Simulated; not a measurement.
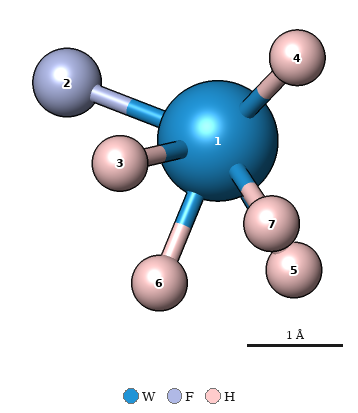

**Figure 1.** The input geometry (ball-and-stick view, seen at a tilt; atoms are numbered from 1 in the order of the input). Sticks mark near contacts.

**Run report: WH₅F, molecular dynamics (part 1 of 3)**

- system: WH₅F
- method: RKS PBE-D4/def2-SVP

It belongs to a series of runs on one base structure; here: dynamics from the highest image of the converged band. Figures and captions count atoms from 1; the log counts them from 0 in places.

The input:
```yaml
crystal:
  periodic: [false, false, false]
  atoms:
    - { symbol: W, position_ang: [-0.118389, 0.315889, 0.498145] }
    - { symbol: F, position_ang: [0.633703, -0.062509, 2.194698] }
    - { symbol: H, position_ang: [1.371146, -0.195702, -0.030609] }
    - { symbol: H, position_ang: [0.32964, 1.663019, -0.461917] }
    - { symbol: H, position_ang: [-1.495505, -0.557062, -0.007051] }
    - { symbol: H, position_ang: [0.114225, -1.215136, -0.088095] }
    - { symbol: H, position_ang: [0.104781, 0.051499, -1.16567] }
basis:
  gaussian: { orbitals: def2-SVP }
hamiltonian:
  xc: pbe
  dispersion: d4
md:
  timestep: 0.5
  n_steps: 200
  ensemble: nve
  temperature: 100.0
  initial_velocities: maxwell_boltzmann
  seed: 6910
```

Hardware: 1 thread of Arm Neoverse V2, 24 GiB of memory available, shared host.

Command:
```bash
dft run input.yaml --threads 1 --pin off --max-ram 2048MiB --backend cpu --events-out ev --progress --plain --runs-dir out
```

Output:
```
Engine: dft, aarch64-unknown-linux-gnu
Functional definition: PBE
  parameter kappa = 0.804
  parameter beta = 0.06672455060314922
  exchange = pbe_x(kappa = kappa, mu = beta*pi^2/3)
  correlation = pbe_c(beta = beta)
745 factors; their error is unknown
mean field evaluation 1: about -4615.3822 eV, gradient 3.8e1 eV
mean field evaluation 2: about -4596.7587 eV, gradient 1.1e2 eV
mean field evaluation 4: about -4618.3588 eV, gradient 7.2e0 eV
mean field evaluation 8: about -4618.4825 eV, gradient 6.8e-2 eV
mean field evaluation 16: about -4618.4392 eV, gradient 4.2e-5 eV
mean field -4618.43917421 eV, -169.7245091616 hartree, gradient 4.2e-5 eV, S^2 0.000000; 0 other end points of the search recorded, 0 dependent functions left out
the calculation of the forces begins
reference -4618.43923048 eV, -169.7245112295 hartree; 14, 14 occupied and 57, 57 virtual orbitals, 745 factors
md step     0: t =     0.00 fs  T =   100.0 K  F+E_penalty+E_count = -4618.54970891 eV  E_kin = 0.064630 eV  conserved = -4618.48507891 eV  (27 SCF iters)
these checks for a lower state are left out or cut short: starts, cluster_reference, orbital_swaps, neighbouring_geometries, increment
745 factors; their error is unknown
mean field -4618.43765457 eV, -169.7244533161 hartree, gradient 7.8e-6 eV, S^2 0.000000; 0 other end points of the search recorded, 0 dependent functions left out
the calculation of the forces begins
reference -4618.43771084 eV, -169.7244553839 hartree; 14, 14 occupied and 57, 57 virtual orbitals, 745 factors
md step     1: t =     0.50 fs  T =    97.8 K  F+E_penalty+E_count = -4618.54827082 eV  E_kin = 0.063201 eV  conserved = -4618.48506972 eV  (31 SCF iters, 5 dispersion substeps)
[... from here on the SCF iterations and repeated set-up lines of each step are left out, up to the last step ...]
md step     2: t =     1.00 fs  T =    91.5 K  F+E_penalty+E_count = -4618.54414368 eV  E_kin = 0.059106 eV  conserved = -4618.48503754 eV  (32 SCF iters, 5 dispersion substeps)
md step     3: t =     1.50 fs  T =    81.8 K  F+E_penalty+E_count = -4618.53784708 eV  E_kin = 0.052861 eV  conserved = -4618.48498636 eV  (31 SCF iters, 5 dispersion substeps)
md step     4: t =     2.00 fs  T =    70.1 K  F+E_penalty+E_count = -4618.53019916 eV  E_kin = 0.045276 eV  conserved = -4618.48492325 eV  (31 SCF iters, 5 dispersion substeps)
md step     5: t =     2.50 fs  T =    57.8 K  F+E_penalty+E_count = -4618.52220482 eV  E_kin = 0.037347 eV  conserved = -4618.48485741 eV  (31 SCF iters, 5 dispersion substeps)
md step     6: t =     3.00 fs  T =    46.6 K  F+E_penalty+E_count = -4618.51490884 eV  E_kin = 0.030110 eV  conserved = -4618.48479905 eV  (31 SCF iters, 5 dispersion substeps)
md step     7: t =     3.50 fs  T =    37.9 K  F+E_penalty+E_count = -4618.50923561 eV  E_kin = 0.024478 eV  conserved = -4618.48475739 eV  (31 SCF iters, 5 dispersion substeps)
md step     8: t =     4.00 fs  T =    32.7 K  F+E_penalty+E_count = -4618.50584425 eV  E_kin = 0.021105 eV  conserved = -4618.48473893 eV  (32 SCF iters, 5 dispersion substeps)
md step     9: t =     4.50 fs  T =    31.4 K  F+E_penalty+E_count = -4618.50502713 eV  E_kin = 0.020281 eV  conserved = -4618.48474607 eV  (32 SCF iters, 5 dispersion substeps)
md step    10: t =     5.00 fs  T =    33.9 K  F+E_penalty+E_count = -4618.50667198 eV  E_kin = 0.021895 eV  conserved = -4618.48477661 eV  (32 SCF iters, 5 dispersion substeps)
md step    11: t =     5.50 fs  T =    39.4 K  F+E_penalty+E_count = -4618.51029548 eV  E_kin = 0.025471 eV  conserved = -4618.48482450 eV  (32 SCF iters, 5 dispersion substeps)
md step    12: t =     6.00 fs  T =    46.8 K  F+E_penalty+E_count = -4618.51513871 eV  E_kin = 0.030258 eV  conserved = -4618.48488093 eV  (32 SCF iters, 5 dispersion substeps)
md step    13: t =     6.50 fs  T =    54.7 K  F+E_penalty+E_count = -4618.52030465 eV  E_kin = 0.035368 eV  conserved = -4618.48493633 eV  (32 SCF iters, 5 dispersion substeps)
md step    14: t =     7.00 fs  T =    61.8 K  F+E_penalty+E_count = -4618.52490891 eV  E_kin = 0.039927 eV  conserved = -4618.48498212 eV  (31 SCF iters, 5 dispersion substeps)
md step    15: t =     7.50 fs  T =    66.9 K  F+E_penalty+E_count = -4618.52821694 eV  E_kin = 0.043205 eV  conserved = -4618.48501176 eV  (32 SCF iters, 5 dispersion substeps)
md step    16: t =     8.00 fs  T =    69.2 K  F+E_penalty+E_count = -4618.52974768 eV  E_kin = 0.044726 eV  conserved = -4618.48502162 eV  (32 SCF iters, 5 dispersion substeps)
md step    17: t =     8.50 fs  T =    68.6 K  F+E_penalty+E_count = -4618.52933181 eV  E_kin = 0.044321 eV  conserved = -4618.48501123 eV  (28 SCF iters, 5 dispersion substeps)
md step    18: t =     9.00 fs  T =    65.2 K  F+E_penalty+E_count = -4618.52712151 eV  E_kin = 0.042139 eV  conserved = -4618.48498295 eV  (32 SCF iters, 5 dispersion substeps)
md step    19: t =     9.50 fs  T =    59.7 K  F+E_penalty+E_count = -4618.52355548 eV  E_kin = 0.038614 eV  conserved = -4618.48494128 eV  (32 SCF iters, 5 dispersion substeps)
md step    20: t =    10.00 fs  T =    53.2 K  F+E_penalty+E_count = -4618.51928763 eV  E_kin = 0.034395 eV  conserved = -4618.48489236 eV  (32 SCF iters, 5 dispersion substeps)
md step    21: t =    10.50 fs  T =    46.8 K  F+E_penalty+E_count = -4618.51508934 eV  E_kin = 0.030246 eV  conserved = -4618.48484319 eV  (32 SCF iters, 5 dispersion substeps)
md step    22: t =    11.00 fs  T =    41.7 K  F+E_penalty+E_count = -4618.51173790 eV  E_kin = 0.026937 eV  conserved = -4618.48480075 eV  (33 SCF iters, 5 dispersion substeps)
md step    23: t =    11.50 fs  T =    38.9 K  F+E_penalty+E_count = -4618.50990518 eV  E_kin = 0.025134 eV  conserved = -4618.48477118 eV  (32 SCF iters, 5 dispersion substeps)
md step    24: t =    12.00 fs  T =    39.1 K  F+E_penalty+E_count = -4618.51006036 eV  E_kin = 0.025302 eV  conserved = -4618.48475872 eV  (32 SCF iters, 5 dispersion substeps)
md step    25: t =    12.50 fs  T =    42.8 K  F+E_penalty+E_count = -4618.51240110 eV  E_kin = 0.027636 eV  conserved = -4618.48476539 eV  (32 SCF iters, 5 dispersion substeps)
md step    26: t =    13.00 fs  T =    49.6 K  F+E_penalty+E_count = -4618.51682192 eV  E_kin = 0.032031 eV  conserved = -4618.48479049 eV  (31 SCF iters, 5 dispersion substeps)
md step    27: t =    13.50 fs  T =    58.9 K  F+E_penalty+E_count = -4618.52292522 eV  E_kin = 0.038094 eV  conserved = -4618.48483082 eV  (31 SCF iters, 5 dispersion substeps)
md step    28: t =    14.00 fs  T =    69.9 K  F+E_penalty+E_count = -4618.53007224 eV  E_kin = 0.045191 eV  conserved = -4618.48488111 eV  (32 SCF iters, 5 dispersion substeps)
md step    29: t =    14.50 fs  T =    81.3 K  F+E_penalty+E_count = -4618.53746647 eV  E_kin = 0.052532 eV  conserved = -4618.48493489 eV  (32 SCF iters, 5 dispersion substeps)
md step    30: t =    15.00 fs  T =    91.7 K  F+E_penalty+E_count = -4618.54425675 eV  E_kin = 0.059271 eV  conserved = -4618.48498534 eV  (32 SCF iters, 5 dispersion substeps)
md step    31: t =    15.50 fs  T =   100.0 K  F+E_penalty+E_count = -4618.54964660 eV  E_kin = 0.064621 eV  conserved = -4618.48502605 eV  (32 SCF iters, 5 dispersion substeps)
md step    32: t =    16.00 fs  T =   105.1 K  F+E_penalty+E_count = -4618.55299649 eV  E_kin = 0.067945 eV  conserved = -4618.48505179 eV  (32 SCF iters, 5 dispersion substeps)
md step    33: t =    16.50 fs  T =   106.5 K  F+E_penalty+E_count = -4618.55390765 eV  E_kin = 0.068849 eV  conserved = -4618.48505897 eV  (32 SCF iters, 5 dispersion substeps)
md step    34: t =    17.00 fs  T =   104.0 K  F+E_penalty+E_count = -4618.55227851 eV  E_kin = 0.067232 eV  conserved = -4618.48504617 eV  (32 SCF iters, 5 dispersion substeps)
md step    35: t =    17.50 fs  T =    98.0 K  F+E_penalty+E_count = -4618.54832629 eV  E_kin = 0.063312 eV  conserved = -4618.48501431 eV  (28 SCF iters, 5 dispersion substeps)
md step    36: t =    18.00 fs  T =    89.1 K  F+E_penalty+E_count = -4618.54256981 eV  E_kin = 0.057603 eV  conserved = -4618.48496710 eV  (33 SCF iters, 5 dispersion substeps)
md step    37: t =    18.50 fs  T =    78.7 K  F+E_penalty+E_count = -4618.53577053 eV  E_kin = 0.050860 eV  conserved = -4618.48491049 eV  (32 SCF iters, 5 dispersion substeps)
md step    38: t =    19.00 fs  T =    68.1 K  F+E_penalty+E_count = -4618.52883609 eV  E_kin = 0.043984 eV  conserved = -4618.48485233 eV  (32 SCF iters, 5 dispersion substeps)
md step    39: t =    19.50 fs  T =    58.6 K  F+E_penalty+E_count = -4618.52269503 eV  E_kin = 0.037894 eV  conserved = -4618.48480131 eV  (32 SCF iters, 5 dispersion substeps)
md step    40: t =    20.00 fs  T =    51.7 K  F+E_penalty+E_count = -4618.51815915 eV  E_kin = 0.033394 eV  conserved = -4618.48476558 eV  (32 SCF iters, 5 dispersion substeps)
md step    41: t =    20.50 fs  T =    48.0 K  F+E_penalty+E_count = -4618.51579575 eV  E_kin = 0.031045 eV  conserved = -4618.48475115 eV  (31 SCF iters, 5 dispersion substeps)
md step    42: t =    21.00 fs  T =    48.1 K  F+E_penalty+E_count = -4618.51583401 eV  E_kin = 0.031073 eV  conserved = -4618.48476057 eV  (33 SCF iters, 5 dispersion substeps)
md step    43: t =    21.50 fs  T =    51.6 K  F+E_penalty+E_count = -4618.51812572 eV  E_kin = 0.033333 eV  conserved = -4618.48479227 eV  (32 SCF iters, 5 dispersion substeps)
md step    44: t =    22.00 fs  T =    57.8 K  F+E_penalty+E_count = -4618.52217078 eV  E_kin = 0.037330 eV  conserved = -4618.48484070 eV  (32 SCF iters, 5 dispersion substeps)
md step    45: t =    22.50 fs  T =    65.5 K  F+E_penalty+E_count = -4618.52720425 eV  E_kin = 0.042307 eV  conserved = -4618.48489745 eV  (32 SCF iters, 5 dispersion substeps)
md step    46: t =    23.00 fs  T =    73.3 K  F+E_penalty+E_count = -4618.53232830 eV  E_kin = 0.047375 eV  conserved = -4618.48495291 eV  (32 SCF iters, 5 dispersion substeps)
md step    47: t =    23.50 fs  T =    79.9 K  F+E_penalty+E_count = -4618.53666303 eV  E_kin = 0.051665 eV  conserved = -4618.48499810 eV  (32 SCF iters, 5 dispersion substeps)
md step    48: t =    24.00 fs  T =    84.3 K  F+E_penalty+E_count = -4618.53948825 eV  E_kin = 0.054462 eV  conserved = -4618.48502618 eV  (32 SCF iters, 5 dispersion substeps)
md step    49: t =    24.50 fs  T =    85.6 K  F+E_penalty+E_count = -4618.54035214 eV  E_kin = 0.055319 eV  conserved = -4618.48503359 eV  (32 SCF iters, 5 dispersion substeps)
md step    50: t =    25.00 fs  T =    83.7 K  F+E_penalty+E_count = -4618.53913041 eV  E_kin = 0.054111 eV  conserved = -4618.48501970 eV  (32 SCF iters, 5 dispersion substeps)
md step    51: t =    25.50 fs  T =    79.0 K  F+E_penalty+E_count = -4618.53603301 eV  E_kin = 0.051045 eV  conserved = -4618.48498770 eV  (32 SCF iters, 5 dispersion substeps)
md step    52: t =    26.00 fs  T =    72.1 K  F+E_penalty+E_count = -4618.53155767 eV  E_kin = 0.046615 eV  conserved = -4618.48494306 eV  (31 SCF iters, 5 dispersion substeps)
md step    53: t =    26.50 fs  T =    64.2 K  F+E_penalty+E_count = -4618.52640394 eV  E_kin = 0.041511 eV  conserved = -4618.48489291 eV  (28 SCF iters, 5 dispersion substeps)
md step    54: t =    27.00 fs  T =    56.5 K  F+E_penalty+E_count = -4618.52136072 eV  E_kin = 0.036516 eV  conserved = -4618.48484488 eV  (32 SCF iters, 5 dispersion substeps)
md step    55: t =    27.50 fs  T =    50.1 K  F+E_penalty+E_count = -4618.51718545 eV  E_kin = 0.032379 eV  conserved = -4618.48480600 eV  (32 SCF iters, 5 dispersion substeps)
md step    56: t =    28.00 fs  T =    46.0 K  F+E_penalty+E_count = -4618.51449281 eV  E_kin = 0.029711 eV  conserved = -4618.48478162 eV  (32 SCF iters, 5 dispersion substeps)
md step    57: t =    28.50 fs  T =    44.7 K  F+E_penalty+E_count = -4618.51366904 eV  E_kin = 0.028894 eV  conserved = -4618.48477477 eV  (33 SCF iters, 5 dispersion substeps)
md step    58: t =    29.00 fs  T =    46.5 K  F+E_penalty+E_count = -4618.51482360 eV  E_kin = 0.030038 eV  conserved = -4618.48478578 eV  (32 SCF iters, 5 dispersion substeps)
md step    59: t =    29.50 fs  T =    51.0 K  F+E_penalty+E_count = -4618.51778322 eV  E_kin = 0.032971 eV  conserved = -4618.48481242 eV  (32 SCF iters, 5 dispersion substeps)
md step    60: t =    30.00 fs  T =    57.7 K  F+E_penalty+E_count = -4618.52212633 eV  E_kin = 0.037276 eV  conserved = -4618.48485049 eV  (31 SCF iters, 5 dispersion substeps)
md step    61: t =    30.50 fs  T =    65.5 K  F+E_penalty+E_count = -4618.52724946 eV  E_kin = 0.042355 eV  conserved = -4618.48489455 eV  (32 SCF iters, 5 dispersion substeps)
md step    62: t =    31.00 fs  T =    73.5 K  F+E_penalty+E_count = -4618.53245332 eV  E_kin = 0.047515 eV  conserved = -4618.48493881 eV  (32 SCF iters, 5 dispersion substeps)
md step    63: t =    31.50 fs  T =    80.5 K  F+E_penalty+E_count = -4618.53703539 eV  E_kin = 0.052058 eV  conserved = -4618.48497787 eV  (32 SCF iters, 5 dispersion substeps)
md step    64: t =    32.00 fs  T =    85.7 K  F+E_penalty+E_count = -4618.54037699 eV  E_kin = 0.055370 eV  conserved = -4618.48500721 eV  (32 SCF iters, 5 dispersion substeps)
md step    65: t =    32.50 fs  T =    88.2 K  F+E_penalty+E_count = -4618.54201625 eV  E_kin = 0.056993 eV  conserved = -4618.48502354 eV  (32 SCF iters, 5 dispersion substeps)
md step    66: t =    33.00 fs  T =    87.7 K  F+E_penalty+E_count = -4618.54170103 eV  E_kin = 0.056676 eV  conserved = -4618.48502503 eV  (32 SCF iters, 5 dispersion substeps)
md step    67: t =    33.50 fs  T =    84.2 K  F+E_penalty+E_count = -4618.53941857 eV  E_kin = 0.054407 eV  conserved = -4618.48501135 eV  (32 SCF iters, 5 dispersion substeps)
md step    68: t =    34.00 fs  T =    78.0 K  F+E_penalty+E_count = -4618.53539990 eV  E_kin = 0.050416 eV  conserved = -4618.48498368 eV  (32 SCF iters, 5 dispersion substeps)
md step    69: t =    34.50 fs  T =    69.9 K  F+E_penalty+E_count = -4618.53009850 eV  E_kin = 0.045154 eV  conserved = -4618.48494499 eV  (32 SCF iters, 5 dispersion substeps)
md step    70: t =    35.00 fs  T =    60.7 K  F+E_penalty+E_count = -4618.52414218 eV  E_kin = 0.039242 eV  conserved = -4618.48489984 eV  (32 SCF iters, 5 dispersion substeps)
md step    71: t =    35.50 fs  T =    51.7 K  F+E_penalty+E_count = -4618.51825978 eV  E_kin = 0.033406 eV  conserved = -4618.48485394 eV  (28 SCF iters, 5 dispersion substeps)
md step    72: t =    36.00 fs  T =    43.9 K  F+E_penalty+E_count = -4618.51318804 eV  E_kin = 0.028374 eV  conserved = -4618.48481385 eV  (32 SCF iters, 5 dispersion substeps)
md step    73: t =    36.50 fs  T =    38.3 K  F+E_penalty+E_count = -4618.50956709 eV  E_kin = 0.024781 eV  conserved = -4618.48478604 eV  (31 SCF iters, 5 dispersion substeps)
md step    74: t =    37.00 fs  T =    35.7 K  F+E_penalty+E_count = -4618.50783960 eV  E_kin = 0.023064 eV  conserved = -4618.48477544 eV  (31 SCF iters, 5 dispersion substeps)
md step    75: t =    37.50 fs  T =    36.2 K  F+E_penalty+E_count = -4618.50817310 eV  E_kin = 0.023389 eV  conserved = -4618.48478454 eV  (32 SCF iters, 5 dispersion substeps)
md step    76: t =    38.00 fs  T =    39.6 K  F+E_penalty+E_count = -4618.51042298 eV  E_kin = 0.025611 eV  conserved = -4618.48481233 eV  (32 SCF iters, 5 dispersion substeps)
md step    77: t =    38.50 fs  T =    45.3 K  F+E_penalty+E_count = -4618.51414955 eV  E_kin = 0.029295 eV  conserved = -4618.48485426 eV  (32 SCF iters, 5 dispersion substeps)
md step    78: t =    39.00 fs  T =    52.3 K  F+E_penalty+E_count = -4618.51869012 eV  E_kin = 0.033787 eV  conserved = -4618.48490294 eV  (32 SCF iters, 5 dispersion substeps)
md step    79: t =    39.50 fs  T =    59.3 K  F+E_penalty+E_count = -4618.52327435 eV  E_kin = 0.038325 eV  conserved = -4618.48494975 eV  (32 SCF iters, 5 dispersion substeps)
md step    80: t =    40.00 fs  T =    65.3 K  F+E_penalty+E_count = -4618.52715988 eV  E_kin = 0.042173 eV  conserved = -4618.48498652 eV  (31 SCF iters, 5 dispersion substeps)
md step    81: t =    40.50 fs  T =    69.2 K  F+E_penalty+E_count = -4618.52976034 eV  E_kin = 0.044753 eV  conserved = -4618.48500714 eV  (31 SCF iters, 5 dispersion substeps)
md step    82: t =    41.00 fs  T =    70.8 K  F+E_penalty+E_count = -4618.53074058 eV  E_kin = 0.045732 eV  conserved = -4618.48500884 eV  (32 SCF iters, 5 dispersion substeps)
md step    83: t =    41.50 fs  T =    69.7 K  F+E_penalty+E_count = -4618.53006142 eV  E_kin = 0.045069 eV  conserved = -4618.48499249 eV  (32 SCF iters, 5 dispersion substeps)
md step    84: t =    42.00 fs  T =    66.5 K  F+E_penalty+E_count = -4618.52796835 eV  E_kin = 0.043006 eV  conserved = -4618.48496188 eV  (32 SCF iters, 5 dispersion substeps)
md step    85: t =    42.50 fs  T =    61.9 K  F+E_penalty+E_count = -4618.52493120 eV  E_kin = 0.040008 eV  conserved = -4618.48492325 eV  (32 SCF iters, 5 dispersion substeps)
md step    86: t =    43.00 fs  T =    56.7 K  F+E_penalty+E_count = -4618.52154817 eV  E_kin = 0.036665 eV  conserved = -4618.48488364 eV  (32 SCF iters, 5 dispersion substeps)
md step    87: t =    43.50 fs  T =    52.0 K  F+E_penalty+E_count = -4618.51843606 eV  E_kin = 0.033586 eV  conserved = -4618.48484962 eV  (32 SCF iters, 5 dispersion substeps)
md step    88: t =    44.00 fs  T =    48.4 K  F+E_penalty+E_count = -4618.51612690 eV  E_kin = 0.031301 eV  conserved = -4618.48482616 eV  (32 SCF iters, 5 dispersion substeps)
```

Time and hardware: the PBE-D4/def2-SVP dynamics run behind this (7 atoms in its input) needed 5.6 min on one thread of Arm Neoverse V2. The machine was shared with other jobs. The program was a development build.
